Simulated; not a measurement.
**Molecular dynamics of AlH2ClO (part 1 of 3)**

The run: molecular dynamics of AlH2ClO. Method and program: RKS PBE/6-31G.

It belongs to a series of runs on one base structure; here: dynamics from the start. Figures and captions count atoms from 1; the log counts them from 0 in places.

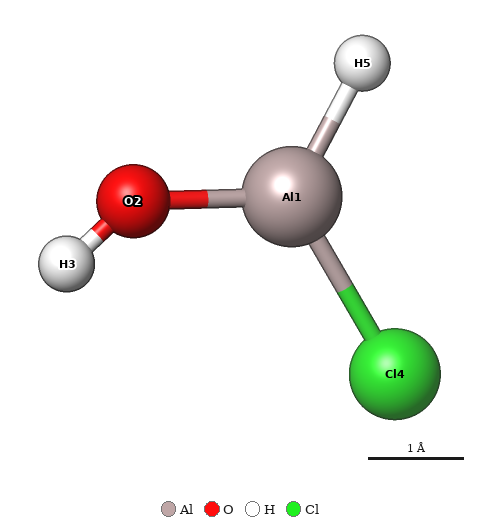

The structure as given in the input (ball-and-stick view, seen at a tilt; atoms are numbered from 1 in the order of the input). Sticks mark near contacts. Bond lengths as drawn: Al–Cl 2.21 Å, Al–H 1.59 Å, Al–O 1.72 Å and H–O 0.97 Å.

### Input file
```yaml
crystal:
  periodic: [false, false, false]
  atoms:
    - { symbol: Al, position_ang: [-0.187002, -0.02569, -0.097159] }
    - { symbol: O, position_ang: [-0.583358, -0.130849, 1.575407] }
    - { symbol: H, position_ang: [-0.124921, -0.18294, 2.429905] }
    - { symbol: Cl, position_ang: [1.927917, 0.020675, -0.740572] }
    - { symbol: H, position_ang: [-1.361937, 0.037404, -1.165481] }
basis:
  gaussian: { orbitals: "6-31G" }
hamiltonian:
  xc: pbe
md:
  timestep: 0.5
  n_steps: 150
  ensemble: nvt_langevin
  temperature: 300.0
  initial_velocities: maxwell_boltzmann
  seed: 872755
  friction: 0.001
  temperature_schedule:
    - { n_steps: 37, end_temperature: 300.0 }
    - { n_steps: 113, end_temperature: 75.0 }
```

Command:
```bash
dft run input.yaml --threads 1 --pin off --max-ram 2048MiB --backend cpu --events-out ev --progress --plain --runs-dir out
```

### What the program printed
```
Engine: dft, aarch64-unknown-linux-gnu
Functional definition: PBE
  parameter kappa = 0.804
  parameter beta = 0.06672455060314922
  exchange = pbe_x(kappa = kappa, mu = beta*pi^2/3)
  correlation = pbe_c(beta = beta)
457 factors; integrals over basis functions are off by at most 1.4e-4 eV
mean field evaluation 1: about -21181.4300 eV, gradient 6.0e1 eV
mean field evaluation 2: about -21093.1531 eV, gradient 1.8e2 eV
mean field evaluation 4: about -21187.6299 eV, gradient 1.6e1 eV
mean field evaluation 8: about -21188.4824 eV, gradient 1.9e-1 eV
mean field -21188.48254568 eV, -778.6623714845 hartree, gradient 1.2e-5 eV, S^2 0.000000; 0 other end points of the search recorded, 0 dependent functions left out
the calculation of the forces begins
reference -21188.48258706 eV, -778.6623730051 hartree; 20, 20 occupied and 19, 19 virtual orbitals, 457 factors
md step     0: t =     0.00 fs  T =   240.0 K (target 300.0 K)  F+E_penalty+E_count = -21188.48254568 eV  E_kin = 0.155112 eV  (23 SCF iters)
these checks for a lower state are left out or cut short: starts, cluster_reference, orbital_swaps, neighbouring_geometries, increment
457 factors; integrals over basis functions are off by at most 1.4e-4 eV
mean field evaluation 16: about -21188.4806 eV, gradient 6.0e-1 eV
mean field -21188.47998568 eV, -778.6622774063 hartree, gradient 1.7e-5 eV, S^2 0.000000; 0 other end points of the search recorded, 0 dependent functions left out
the calculation of the forces begins
reference -21188.48002711 eV, -778.6622789286 hartree; 20, 20 occupied and 19, 19 virtual orbitals, 457 factors
md step     1: t =     0.50 fs  T =   234.6 K (target 300.0 K)  F+E_penalty+E_count = -21188.47998568 eV  E_kin = 0.151610 eV  (26 SCF iters)
[... from here on the SCF iterations and repeated set-up lines of each step are left out, up to the last step ...]
md step     2: t =     1.00 fs  T =   228.7 K (target 300.0 K)  F+E_penalty+E_count = -21188.47305756 eV  E_kin = 0.147813 eV  (26 SCF iters)
md step     3: t =     1.50 fs  T =   218.4 K (target 300.0 K)  F+E_penalty+E_count = -21188.46335630 eV  E_kin = 0.141123 eV  (26 SCF iters)
md step     4: t =     2.00 fs  T =   204.8 K (target 300.0 K)  F+E_penalty+E_count = -21188.45294006 eV  E_kin = 0.132366 eV  (20 SCF iters)
md step     5: t =     2.50 fs  T =   190.7 K (target 300.0 K)  F+E_penalty+E_count = -21188.44453678 eV  E_kin = 0.123278 eV  (20 SCF iters)
md step     6: t =     3.00 fs  T =   175.7 K (target 300.0 K)  F+E_penalty+E_count = -21188.43979876 eV  E_kin = 0.113549 eV  (19 SCF iters)
md step     7: t =     3.50 fs  T =   172.1 K (target 300.0 K)  F+E_penalty+E_count = -21188.43789824 eV  E_kin = 0.111249 eV  (20 SCF iters)
md step     8: t =     4.00 fs  T =   168.7 K (target 300.0 K)  F+E_penalty+E_count = -21188.43758264 eV  E_kin = 0.109063 eV  (21 SCF iters)
md step     9: t =     4.50 fs  T =   173.1 K (target 300.0 K)  F+E_penalty+E_count = -21188.43779628 eV  E_kin = 0.111872 eV  (20 SCF iters)
md step    10: t =     5.00 fs  T =   174.1 K (target 300.0 K)  F+E_penalty+E_count = -21188.43749331 eV  E_kin = 0.112550 eV  (25 SCF iters)
md step    11: t =     5.50 fs  T =   170.4 K (target 300.0 K)  F+E_penalty+E_count = -21188.43582655 eV  E_kin = 0.110145 eV  (25 SCF iters)
md step    12: t =     6.00 fs  T =   169.7 K (target 300.0 K)  F+E_penalty+E_count = -21188.43294159 eV  E_kin = 0.109683 eV  (21 SCF iters)
md step    13: t =     6.50 fs  T =   162.2 K (target 300.0 K)  F+E_penalty+E_count = -21188.42968670 eV  E_kin = 0.104833 eV  (21 SCF iters)
md step    14: t =     7.00 fs  T =   158.7 K (target 300.0 K)  F+E_penalty+E_count = -21188.42749107 eV  E_kin = 0.102551 eV  (21 SCF iters)
md step    15: t =     7.50 fs  T =   155.8 K (target 300.0 K)  F+E_penalty+E_count = -21188.42730018 eV  E_kin = 0.100683 eV  (20 SCF iters)
md step    16: t =     8.00 fs  T =   157.8 K (target 300.0 K)  F+E_penalty+E_count = -21188.42835775 eV  E_kin = 0.102000 eV  (21 SCF iters)
md step    17: t =     8.50 fs  T =   160.7 K (target 300.0 K)  F+E_penalty+E_count = -21188.42832772 eV  E_kin = 0.103841 eV  (21 SCF iters)
md step    18: t =     9.00 fs  T =   153.2 K (target 300.0 K)  F+E_penalty+E_count = -21188.42516497 eV  E_kin = 0.098996 eV  (27 SCF iters)
md step    19: t =     9.50 fs  T =   143.3 K (target 300.0 K)  F+E_penalty+E_count = -21188.41847581 eV  E_kin = 0.092622 eV  (20 SCF iters)
md step    20: t =    10.00 fs  T =   131.0 K (target 300.0 K)  F+E_penalty+E_count = -21188.40922753 eV  E_kin = 0.084663 eV  (24 SCF iters)
md step    21: t =    10.50 fs  T =   113.9 K (target 300.0 K)  F+E_penalty+E_count = -21188.39964079 eV  E_kin = 0.073592 eV  (21 SCF iters)
md step    22: t =    11.00 fs  T =   105.4 K (target 300.0 K)  F+E_penalty+E_count = -21188.39209639 eV  E_kin = 0.068090 eV  (21 SCF iters)
md step    23: t =    11.50 fs  T =    97.0 K (target 300.0 K)  F+E_penalty+E_count = -21188.38792194 eV  E_kin = 0.062709 eV  (20 SCF iters)
md step    24: t =    12.00 fs  T =    93.2 K (target 300.0 K)  F+E_penalty+E_count = -21188.38775395 eV  E_kin = 0.060228 eV  (20 SCF iters)
md step    25: t =    12.50 fs  T =    95.5 K (target 300.0 K)  F+E_penalty+E_count = -21188.39086411 eV  E_kin = 0.061743 eV  (20 SCF iters)
md step    26: t =    13.00 fs  T =   103.8 K (target 300.0 K)  F+E_penalty+E_count = -21188.39626980 eV  E_kin = 0.067107 eV  (19 SCF iters)
md step    27: t =    13.50 fs  T =   119.4 K (target 300.0 K)  F+E_penalty+E_count = -21188.40274104 eV  E_kin = 0.077138 eV  (20 SCF iters)
md step    28: t =    14.00 fs  T =   125.3 K (target 300.0 K)  F+E_penalty+E_count = -21188.40885242 eV  E_kin = 0.081009 eV  (21 SCF iters)
md step    29: t =    14.50 fs  T =   133.0 K (target 300.0 K)  F+E_penalty+E_count = -21188.41379164 eV  E_kin = 0.085972 eV  (21 SCF iters)
md step    30: t =    15.00 fs  T =   143.8 K (target 300.0 K)  F+E_penalty+E_count = -21188.41776543 eV  E_kin = 0.092935 eV  (21 SCF iters)
md step    31: t =    15.50 fs  T =   146.7 K (target 300.0 K)  F+E_penalty+E_count = -21188.42178067 eV  E_kin = 0.094833 eV  (21 SCF iters)
md step    32: t =    16.00 fs  T =   153.5 K (target 300.0 K)  F+E_penalty+E_count = -21188.42723112 eV  E_kin = 0.099201 eV  (21 SCF iters)
md step    33: t =    16.50 fs  T =   160.7 K (target 300.0 K)  F+E_penalty+E_count = -21188.43453572 eV  E_kin = 0.103881 eV  (21 SCF iters)
md step    34: t =    17.00 fs  T =   173.0 K (target 300.0 K)  F+E_penalty+E_count = -21188.44229983 eV  E_kin = 0.111797 eV  (21 SCF iters)
md step    35: t =    17.50 fs  T =   176.5 K (target 300.0 K)  F+E_penalty+E_count = -21188.44819129 eV  E_kin = 0.114051 eV  (21 SCF iters)
md step    36: t =    18.00 fs  T =   183.1 K (target 300.0 K)  F+E_penalty+E_count = -21188.45013297 eV  E_kin = 0.118357 eV  (21 SCF iters)
md step    37: t =    18.50 fs  T =   180.8 K (target 300.0 K)  F+E_penalty+E_count = -21188.44718259 eV  E_kin = 0.116880 eV  (27 SCF iters)
md step    38: t =    19.00 fs  T =   169.1 K (target 299.0 K)  F+E_penalty+E_count = -21188.43980263 eV  E_kin = 0.109317 eV  (21 SCF iters)
md step    39: t =    19.50 fs  T =   153.6 K (target 297.0 K)  F+E_penalty+E_count = -21188.43011704 eV  E_kin = 0.099250 eV  (21 SCF iters)
md step    40: t =    20.00 fs  T =   142.3 K (target 295.0 K)  F+E_penalty+E_count = -21188.42106390 eV  E_kin = 0.091941 eV  (20 SCF iters)
md step    41: t =    20.50 fs  T =   134.1 K (target 293.0 K)  F+E_penalty+E_count = -21188.41490476 eV  E_kin = 0.086657 eV  (21 SCF iters)
md step    42: t =    21.00 fs  T =   127.3 K (target 291.0 K)  F+E_penalty+E_count = -21188.41331584 eV  E_kin = 0.082278 eV  (21 SCF iters)
md step    43: t =    21.50 fs  T =   127.4 K (target 289.0 K)  F+E_penalty+E_count = -21188.41623875 eV  E_kin = 0.082330 eV  (25 SCF iters)
md step    44: t =    22.00 fs  T =   132.8 K (target 287.1 K)  F+E_penalty+E_count = -21188.42249590 eV  E_kin = 0.085843 eV  (21 SCF iters)
md step    45: t =    22.50 fs  T =   142.8 K (target 285.1 K)  F+E_penalty+E_count = -21188.43015529 eV  E_kin = 0.092271 eV  (21 SCF iters)
md step    46: t =    23.00 fs  T =   147.7 K (target 283.1 K)  F+E_penalty+E_count = -21188.43671217 eV  E_kin = 0.095486 eV  (25 SCF iters)
md step    47: t =    23.50 fs  T =   152.2 K (target 281.1 K)  F+E_penalty+E_count = -21188.44050368 eV  E_kin = 0.098375 eV  (26 SCF iters)
md step    48: t =    24.00 fs  T =   156.4 K (target 279.1 K)  F+E_penalty+E_count = -21188.44118454 eV  E_kin = 0.101071 eV  (26 SCF iters)
md step    49: t =    24.50 fs  T =   160.0 K (target 277.1 K)  F+E_penalty+E_count = -21188.43928087 eV  E_kin = 0.103403 eV  (26 SCF iters)
md step    50: t =    25.00 fs  T =   153.3 K (target 275.1 K)  F+E_penalty+E_count = -21188.43636047 eV  E_kin = 0.099102 eV  (22 SCF iters)
md step    51: t =    25.50 fs  T =   148.8 K (target 273.1 K)  F+E_penalty+E_count = -21188.43477806 eV  E_kin = 0.096188 eV  (21 SCF iters)
md step    52: t =    26.00 fs  T =   148.3 K (target 271.1 K)  F+E_penalty+E_count = -21188.43520437 eV  E_kin = 0.095861 eV  (21 SCF iters)
md step    53: t =    26.50 fs  T =   145.0 K (target 269.1 K)  F+E_penalty+E_count = -21188.43614023 eV  E_kin = 0.093718 eV  (21 SCF iters)
md step    54: t =    27.00 fs  T =   146.8 K (target 267.1 K)  F+E_penalty+E_count = -21188.43521623 eV  E_kin = 0.094885 eV  (21 SCF iters)
md step    55: t =    27.50 fs  T =   136.9 K (target 265.2 K)  F+E_penalty+E_count = -21188.43083792 eV  E_kin = 0.088452 eV  (27 SCF iters)
md step    56: t =    28.00 fs  T =   129.2 K (target 263.2 K)  F+E_penalty+E_count = -21188.42296801 eV  E_kin = 0.083489 eV  (27 SCF iters)
md step    57: t =    28.50 fs  T =   114.4 K (target 261.2 K)  F+E_penalty+E_count = -21188.41347748 eV  E_kin = 0.073916 eV  (21 SCF iters)
md step    58: t =    29.00 fs  T =    98.1 K (target 259.2 K)  F+E_penalty+E_count = -21188.40571347 eV  E_kin = 0.063378 eV  (21 SCF iters)
md step    59: t =    29.50 fs  T =    96.5 K (target 257.2 K)  F+E_penalty+E_count = -21188.40233801 eV  E_kin = 0.062397 eV  (21 SCF iters)
md step    60: t =    30.00 fs  T =    96.1 K (target 255.2 K)  F+E_penalty+E_count = -21188.40438129 eV  E_kin = 0.062092 eV  (20 SCF iters)
md step    61: t =    30.50 fs  T =   101.7 K (target 253.2 K)  F+E_penalty+E_count = -21188.41110318 eV  E_kin = 0.065740 eV  (21 SCF iters)
md step    62: t =    31.00 fs  T =   116.5 K (target 251.2 K)  F+E_penalty+E_count = -21188.42069445 eV  E_kin = 0.075266 eV  (21 SCF iters)
md step    63: t =    31.50 fs  T =   132.0 K (target 249.2 K)  F+E_penalty+E_count = -21188.43082483 eV  E_kin = 0.085319 eV  (27 SCF iters)
md step    64: t =    32.00 fs  T =   137.5 K (target 247.2 K)  F+E_penalty+E_count = -21188.43917687 eV  E_kin = 0.088843 eV  (26 SCF iters)
md step    65: t =    32.50 fs  T =   146.9 K (target 245.2 K)  F+E_penalty+E_count = -21188.44468624 eV  E_kin = 0.094940 eV  (24 SCF iters)
md step    66: t =    33.00 fs  T =   148.3 K (target 243.3 K)  F+E_penalty+E_count = -21188.44776648 eV  E_kin = 0.095861 eV  (27 SCF iters)
md step    67: t =    33.50 fs  T =   152.1 K (target 241.3 K)  F+E_penalty+E_count = -21188.44973871 eV  E_kin = 0.098313 eV  (21 SCF iters)
md step    68: t =    34.00 fs  T =   157.9 K (target 239.3 K)  F+E_penalty+E_count = -21188.45201531 eV  E_kin = 0.102060 eV  (21 SCF iters)
md step    69: t =    34.50 fs  T =   170.5 K (target 237.3 K)  F+E_penalty+E_count = -21188.45552709 eV  E_kin = 0.110180 eV  (21 SCF iters)
md step    70: t =    35.00 fs  T =   176.7 K (target 235.3 K)  F+E_penalty+E_count = -21188.45977007 eV  E_kin = 0.114173 eV  (21 SCF iters)
md step    71: t =    35.50 fs  T =   181.3 K (target 233.3 K)  F+E_penalty+E_count = -21188.46250644 eV  E_kin = 0.117167 eV  (21 SCF iters)
md step    72: t =    36.00 fs  T =   178.0 K (target 231.3 K)  F+E_penalty+E_count = -21188.46173620 eV  E_kin = 0.115035 eV  (21 SCF iters)
md step    73: t =    36.50 fs  T =   166.1 K (target 229.3 K)  F+E_penalty+E_count = -21188.45656802 eV  E_kin = 0.107341 eV  (20 SCF iters)
md step    74: t =    37.00 fs  T =   157.1 K (target 227.3 K)  F+E_penalty+E_count = -21188.44811415 eV  E_kin = 0.101529 eV  (21 SCF iters)
md step    75: t =    37.50 fs  T =   140.7 K (target 225.3 K)  F+E_penalty+E_count = -21188.43917816 eV  E_kin = 0.090911 eV  (21 SCF iters)
md step    76: t =    38.00 fs  T =   131.4 K (target 223.3 K)  F+E_penalty+E_count = -21188.43232358 eV  E_kin = 0.084905 eV  (20 SCF iters)
md step    77: t =    38.50 fs  T =   127.0 K (target 221.3 K)  F+E_penalty+E_count = -21188.42926469 eV  E_kin = 0.082097 eV  (20 SCF iters)
md step    78: t =    39.00 fs  T =   127.4 K (target 219.4 K)  F+E_penalty+E_count = -21188.43087759 eV  E_kin = 0.082339 eV  (20 SCF iters)
md step    79: t =    39.50 fs  T =   132.7 K (target 217.4 K)  F+E_penalty+E_count = -21188.43662398 eV  E_kin = 0.085759 eV  (21 SCF iters)
md step    80: t =    40.00 fs  T =   148.0 K (target 215.4 K)  F+E_penalty+E_count = -21188.44468279 eV  E_kin = 0.095621 eV  (21 SCF iters)
md step    81: t =    40.50 fs  T =   160.2 K (target 213.4 K)  F+E_penalty+E_count = -21188.45202486 eV  E_kin = 0.103528 eV  (26 SCF iters)
md step    82: t =    41.00 fs  T =   165.8 K (target 211.4 K)  F+E_penalty+E_count = -21188.45599282 eV  E_kin = 0.107170 eV  (26 SCF iters)
md step    83: t =    41.50 fs  T =   162.5 K (target 209.4 K)  F+E_penalty+E_count = -21188.45545068 eV  E_kin = 0.105047 eV  (27 SCF iters)
md step    84: t =    42.00 fs  T =   157.4 K (target 207.4 K)  F+E_penalty+E_count = -21188.45125226 eV  E_kin = 0.101754 eV  (21 SCF iters)
md step    85: t =    42.50 fs  T =   148.5 K (target 205.4 K)  F+E_penalty+E_count = -21188.44591684 eV  E_kin = 0.095994 eV  (21 SCF iters)
md step    86: t =    43.00 fs  T =   142.1 K (target 203.4 K)  F+E_penalty+E_count = -21188.44208696 eV  E_kin = 0.091816 eV  (21 SCF iters)
md step    87: t =    43.50 fs  T =   144.7 K (target 201.4 K)  F+E_penalty+E_count = -21188.44002805 eV  E_kin = 0.093537 eV  (24 SCF iters)
md step    88: t =    44.00 fs  T =   140.0 K (target 199.4 K)  F+E_penalty+E_count = -21188.43823524 eV  E_kin = 0.090460 eV  (21 SCF iters)
md step    89: t =    44.50 fs  T =   135.4 K (target 197.5 K)  F+E_penalty+E_count = -21188.43455961 eV  E_kin = 0.087538 eV  (21 SCF iters)
md step    90: t =    45.00 fs  T =   128.5 K (target 195.5 K)  F+E_penalty+E_count = -21188.42741248 eV  E_kin = 0.083031 eV  (21 SCF iters)
md step    91: t =    45.50 fs  T =   110.7 K (target 193.5 K)  F+E_penalty+E_count = -21188.41729019 eV  E_kin = 0.071526 eV  (21 SCF iters)
md step    92: t =    46.00 fs  T =    93.6 K (target 191.5 K)  F+E_penalty+E_count = -21188.40658077 eV  E_kin = 0.060510 eV  (21 SCF iters)
md step    93: t =    46.50 fs  T =    78.6 K (target 189.5 K)  F+E_penalty+E_count = -21188.39804980 eV  E_kin = 0.050811 eV  (20 SCF iters)
```

Timing: the PBE/6-31G dynamics run behind this (5 atoms in its input) took 2.9 min of wall time on one thread of Arm Neoverse V1, with a peak memory of 0.083 GiB. The host was shared with other jobs. The program was a development build.
